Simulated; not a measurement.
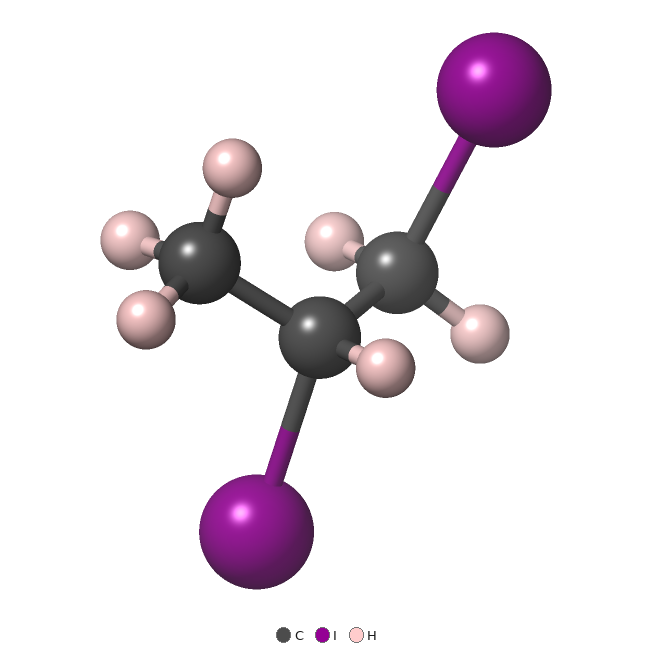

The computed structure is the end point of a PBE-D4/def2-SVP optimisation. No frequency run is at hand to confirm it as a minimum. Properties computed with RKS PBE-D4/def2-SVP, core potentials on I.

Q: Give the dipole moment at this level.

A: 0.60 D.

Q: Give the dispersion correction at this level.

A: −30.9 kJ/mol.

The run behind this (11 atoms in its input) took 15 s of wall time on 2 threads of AMD EPYC 7R13. The host was shared, so the time is rough. The program was a development build.
